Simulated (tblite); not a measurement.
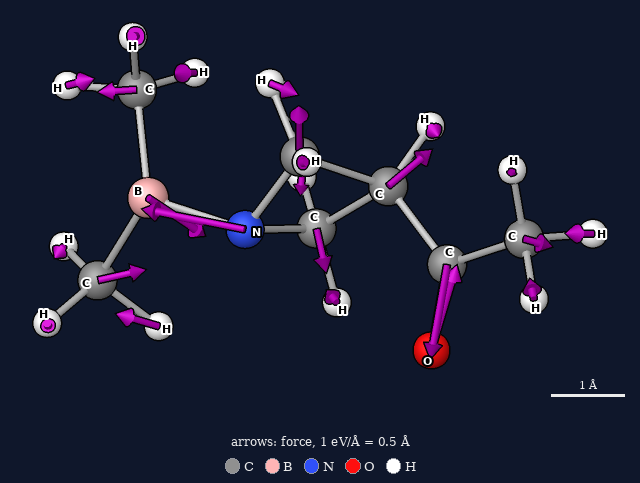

Starting geometry of C7H14BNO with the computed forces as purple arrows. Style: ball-and-stick. Shown at a tilt.

Method: tblite, GFN2-xTB geometry optimisation, gas phase. 

Q: Is this structure relaxed? If not, where do the atoms go?

A: It isn't relaxed: the largest force vector, on the N atom, is 3.18 eV/Å. The final displacements have little in common with the starting forces (cosine between the two patterns 0.16). The largest moves after the best rigid fit, 1.49 Å, are those of H atoms. By element the largest moves are H 1.49 Å, O 0.90 Å, N 0.87 Å, C 0.84 Å, B 0.54 Å. Near-neighbour distances that change, for instance: B–N 1.534 → 1.380 Å, C–H 1.135 → 1.087 Å, C–O 1.245 → 1.203 Å, C–C 1.507 → 1.545 Å. Bond angles that change, for instance: B–N–C 106.7° → 134.3°, B–N–C 116.6° → 132.6°, H–C–H 116.9° → 109.6°. Among other motions, torsion angles change about C–C by about 30°, C–C by about 25°, C–C by about 25°. After 109 geometry steps the energy has fallen by 2.210 eV.

The GFN2-xTB geometry optimisation behind this (24 atoms in its input) took 0.81 s (wall time) on one thread of Arm Neoverse V2, with a peak memory of 0.18 GiB. The host was shared, so the time is rough.
